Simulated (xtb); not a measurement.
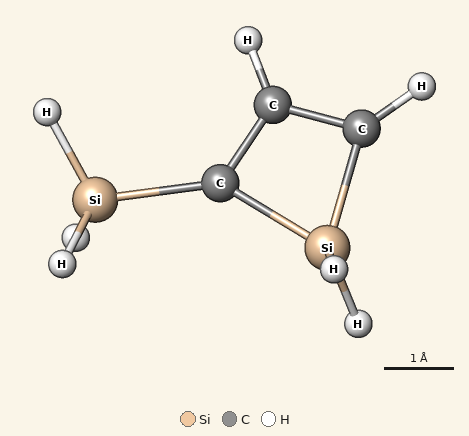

The input geometry (ball-and-stick view, seen at a tilt). Bond lengths as drawn: C–C 1.38 to 1.41 Å, C–H 1.08 Å, C–Si 1.86 to 1.92 Å and H–Si 1.46 to 1.47 Å.

# Run report: C$_{3}$H$_{7}$Si$_{2}$, energy and gradient calculation

- system: C$_{3}$H$_{7}$Si$_{2}$, multiplicity 2, SMILES [SiH3][C]1C=C[SiH2]1
- method: GFN2-xTB (xtb 6.7.1)

The geometry comes from this level: GFN2-xTB.

## The input (geom.xyz)
```
12
start
Si    -1.90020     0.42339     0.72737
C     -0.19131     0.05849     0.09627
C      0.97680     0.82437     0.25422
C      1.96140     0.12937    -0.41862
Si     0.76713    -1.24382    -0.93063
H     -1.82896     1.22264     1.95526
H     -2.66891     1.17481    -0.27692
H     -2.58427    -0.84534     0.99801
H      1.07189     1.75770     0.79211
H      2.99728     0.40466    -0.52862
H      0.43817    -1.34994    -2.34984
H      0.96098    -2.55633    -0.31862
```

Run on 1 thread of Arm Neoverse V1, 24 GiB of memory available, shared host.

Launched with:
```bash
xtb geom.xyz --chrg 0 -u 1 --grad -P 1 | tee run.log
```

## The program's output
```
* xtb version 6.7.1
   ID    Z sym.   atoms
    1   14 Si     1, 5
    2    6 C      2-4
    3    1 H      6-12

           -------------------------------------------------
          |                Calculation Setup                |
           -------------------------------------------------

          program call               : xtb geom.xyz --chrg 0 -u 1 --grad -P 1
          coordinate file            : geom.xyz
          omp threads                :                     1

molecular fragmentation (1/2 indicates fragments):
111111112112
# atoms in fragment 1/2:    10     2
 fragment masses (1/2) :       97.24        2.02
CMA distance (Bohr)    :   2.126
constraining FC (au)   :  0.0500

           -------------------------------------------------
          |                 G F N 2 - x T B                 |
           -------------------------------------------------

      * Hamiltonian:
        H0-scaling (s, p, d)           1.850000    2.230000    2.230000
        zeta-weighting                 0.500000
      * Dispersion:
        s8                             2.700000
        a1                             0.520000
        a2                             5.000000
        s9                             5.000000
      * Repulsion:
        kExp                           1.500000    1.000000
        rExp                           1.000000
      * Coulomb:
        alpha                          2.000000
        third order                    shell-resolved
        anisotropic                    true
        a3                             3.000000
        a5                             4.000000
        cn-shift                       1.200000
        cn-exp                         4.000000
        max-rad                        5.000000

          ...................................................
          :                      SETUP                      :
          :.................................................:
          :  # basis functions                  39          :
          :  # atomic orbitals                  37          :
          :  # shells                           19          :
          :  # electrons                        27          :
          :  max. iterations                   250          :
          :  Hamiltonian                  GFN2-xTB          :
          :  restarted?                      false          :
          :  GBSA solvation                  false          :
          :  PC potential                    false          :
          :  electronic temp.          300.0000000     K    :
          :  accuracy                    1.0000000          :
          :  -> integral cutoff          0.2500000E+02      :
          :  -> integral neglect         0.1000000E-07      :
          :  -> SCF convergence          0.1000000E-05 Eh   :
          :  -> wf. convergence          0.1000000E-03 e    :
          :  Broyden damping             0.4000000          :
          :  net charge                          0          :
          :  unpaired electrons                  1          :
          ...................................................

 iter      E             dE          RMSdq      gap      omega  full diag
   1    -13.3913506 -0.133914E+02  0.595E+00    3.19       0.0  T
   2    -13.4943478 -0.102997E+00  0.261E+00    2.45       1.0  T
   3    -13.4918587  0.248907E-02  0.254E+00    3.06       1.0  T
   4    -13.5080419 -0.161832E-01  0.132E+00    2.89       1.0  T
   5    -13.5004363  0.760562E-02  0.104E+00    2.89       1.0  T
   6    -13.5093720 -0.893563E-02  0.313E-01    2.85       1.0  T
   7    -13.5096050 -0.233062E-03  0.120E-01    2.82       1.0  T
   8    -13.5096100 -0.502014E-05  0.386E-02    2.82       1.0  T
   9    -13.5096109 -0.835145E-06  0.158E-02    2.82       1.8  T
  10    -13.5096117 -0.823476E-06  0.389E-03    2.82       7.4  T
  11    -13.5096117  0.955228E-08  0.432E-03    2.82       6.7  T
  12    -13.5096117 -0.564866E-07  0.902E-04    2.82      32.0  T
  13    -13.5096117 -0.593721E-08  0.424E-04    2.82      68.1  T

   *** convergence criteria satisfied after 13 iterations ***

         #    Occupation            Energy/Eh            Energy/eV
      -------------------------------------------------------------
         1        2.0000           -0.7316547             -19.9093
       ...           ...                  ...                  ...
         8        2.0000           -0.4266928             -11.6109
         9        2.0000           -0.4217514             -11.4764
        10        2.0000           -0.4117950             -11.2055
        11        2.0000           -0.4105616             -11.1720
        12        2.0000           -0.3924198             -10.6783
        13        2.0000           -0.3719783             -10.1220
        14        1.0000           -0.3154187              -8.5830 (HOMO)
        15                         -0.2118631              -5.7651 (LUMO)
        16                         -0.2077531              -5.6533
        17                         -0.1686041              -4.5880
        18                         -0.1584819              -4.3125
        19                         -0.1567390              -4.2651
       ...                                ...                  ...
        37                          0.7362299              20.0338
      -------------------------------------------------------------
                  HL-Gap            0.1035556 Eh            2.8179 eV
             Fermi-level           -0.3036732 Eh           -8.2634 eV

 SCC (total)                   0 d,  0 h,  0 min,  0.008 sec
 SCC setup                      ...        0 min,  0.000 sec (  1.077%)
 Dispersion                     ...        0 min,  0.000 sec (  0.669%)
 classical contributions        ...        0 min,  0.000 sec (  0.133%)
 integral evaluation            ...        0 min,  0.001 sec ( 12.460%)
 iterations                     ...        0 min,  0.005 sec ( 60.754%)
 molecular gradient             ...        0 min,  0.002 sec ( 23.203%)
 printout                       ...        0 min,  0.000 sec (  1.501%)

         :::::::::::::::::::::::::::::::::::::::::::::::::::::
         ::                     SUMMARY                     ::
         :::::::::::::::::::::::::::::::::::::::::::::::::::::
         :: total energy             -13.321678624498 Eh    ::
         :: gradient norm              0.000883116900 Eh/a0 ::
         :: HOMO-LUMO gap              2.817892527037 eV    ::
         ::.................................................::
         :: SCC energy               -13.509598638265 Eh    ::
         :: -> isotropic ES            0.022886540777 Eh    ::
         :: -> anisotropic ES          0.005184915377 Eh    ::
         :: -> anisotropic XC          0.010232640390 Eh    ::
         :: -> dispersion             -0.008797995734 Eh    ::
         :: repulsion energy           0.187920013767 Eh    ::
         :: add. restraining           0.000000000000 Eh    ::
         :: total charge              -0.000000000000 e     ::
         :::::::::::::::::::::::::::::::::::::::::::::::::::::

           -------------------------------------------------
          |                Property Printout                |
           -------------------------------------------------

    * Orbital Energies and Occupations

         #    Occupation            Energy/Eh            Energy/eV
      -------------------------------------------------------------
         1        2.0000           -0.7316547             -19.9093
         2        2.0000           -0.6986806             -19.0121
         3        2.0000           -0.5922765             -16.1167
         4        2.0000           -0.5483209             -14.9206
         5        2.0000           -0.5045645             -13.7299
         6        2.0000           -0.4757847             -12.9468
         7        2.0000           -0.4442564             -12.0888
         8        2.0000           -0.4266928             -11.6109
         9        2.0000           -0.4217514             -11.4764
        10        2.0000           -0.4117950             -11.2055
        11        2.0000           -0.4105616             -11.1720
        12        2.0000           -0.3924198             -10.6783
        13        2.0000           -0.3719783             -10.1220
        14        1.0000           -0.3154187              -8.5830 (HOMO)
        15                         -0.2118631              -5.7651 (LUMO)
        16                         -0.2077531              -5.6533
        17                         -0.1686041              -4.5880
        18                         -0.1584819              -4.3125
        19                         -0.1567390              -4.2651
        20                         -0.1467328              -3.9928
        21                         -0.1023358              -2.7847
        22                         -0.0718660              -1.9556
        23                         -0.0631322              -1.7179
        24                         -0.0541503              -1.4735
        25                         -0.0049338              -0.1343
       ...                                ...                  ...
        37                          0.7362299              20.0338
      -------------------------------------------------------------
                  HL-Gap            0.1035556 Eh            2.8179 eV
             Fermi-level           -0.3036732 Eh           -8.2634 eV

     #   Z          covCN         q      C6AA      α(0)
     1  14          3.638     0.425    99.502    19.131
     2   6          2.857    -0.212    33.626     9.505
     3   6          3.326    -0.023    26.244     8.139
     4   6          2.907    -0.148    31.823     9.250
     5  14          4.022     0.452    97.854    18.916
     6   1          0.917    -0.114     6.101     3.863
     7   1          0.916    -0.114     6.083     3.858
     8   1          0.917    -0.126     6.556     4.005
     9   1          0.925     0.008     2.920     2.672
    10   1          0.926     0.018     2.759     2.597
    11   1          0.919    -0.083     5.017     3.503
    12   1          0.919    -0.083     5.007     3.500

 Mol. C6AA /au·bohr⁶  :       2652.679807
 Mol. C8AA /au·bohr⁸  :      95327.325907
 Mol. α(0) /au        :         88.938590

Wiberg/Mayer (AO) data.
largest (>0.10) Wiberg bond orders for each atom

 ---------------------------------------------------------------------------
     #   Z sym  total        # sym  WBO       # sym  WBO       # sym  WBO
 ---------------------------------------------------------------------------
     1  14      3.754 --     2      1.002     6      0.892     8      0.891
                             7      0.885
     2   6      3.696 --     3      1.424     1      1.002     5      0.900
                             4      0.208
     3   6      3.983 --     4      1.550     2      1.424     9      0.969
     4   6      3.789 --     3      1.550    10      0.975     5      0.930
                             2      0.208
     5  14      3.662 --     4      0.930     2      0.900    11      0.880
                            12      0.880
     6   1      0.987 --     1      0.892
     7   1      0.987 --     1      0.885
     8   1      0.984 --     1      0.891
     9   1      1.000 --     3      0.969
    10   1      0.999 --     4      0.975
    11   1      0.993 --     5      0.880
    12   1      0.993 --     5      0.880
 ---------------------------------------------------------------------------

Topologies differ in total number of bonds
Writing topology from bond orders to xtbtopo.mol

molecular dipole:
                 x           y           z       tot (Debye)
 q only:        0.099      -0.480      -0.329
   full:        0.240      -0.188      -0.205       0.934
molecular quadrupole (traceless):
                xx          xy          yy          xz          yz          zz
 q only:       -1.313      -1.054       0.966      -0.275       1.077       0.347
  q+dip:       -1.263       0.055       1.558       0.219       1.646      -0.295
   full:       -1.180       0.008       1.236       0.208       1.193      -0.056

           -------------------------------------------------
          | TOTAL ENERGY              -13.321678624498 Eh   |
          | GRADIENT NORM               0.000883116900 Eh/α |
          | HOMO-LUMO GAP               2.817892527037 eV   |
           -------------------------------------------------

------------------------------------------------------------------------
------------------------------------------------------------------------
 total:
 *  cpu-time:     0 d,  0 h,  0 min,  0.016 sec
 * ratio c/w:     0.993 speedup
 SCF:
 *  cpu-time:     0 d,  0 h,  0 min,  0.008 sec
 * ratio c/w:     0.985 speedup
```

## Standard error
```
normal termination of xtb
```

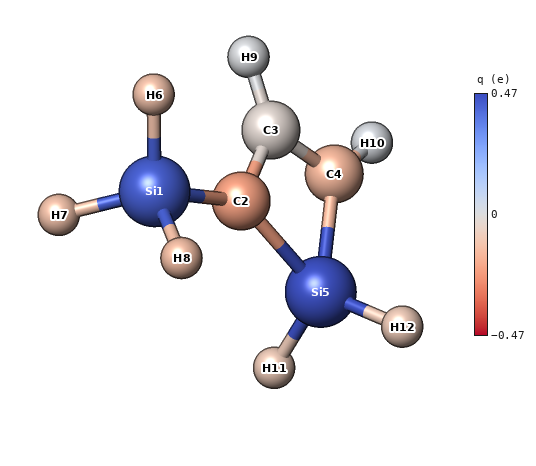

Mulliken charges, as the colour of each atom (ball-and-stick view, seen at a tilt; atoms are numbered from 1 in the order of the input). By element: Si +0.42 to +0.45, C −0.21 to −0.02 and H −0.13 to +0.02 e.

## Results in brief

| quantity | value |
| --- | --- |
| outcome | converged |
| electrons treated | 27 |
| total energy | −13.321679 hartree |
| dispersion energy | −0.008798 hartree |
| basis functions | 39 |
| largest force | 0.023 eV/Å |
| dipole moment | 0.93 D |
| peak memory | 0.071 GiB |
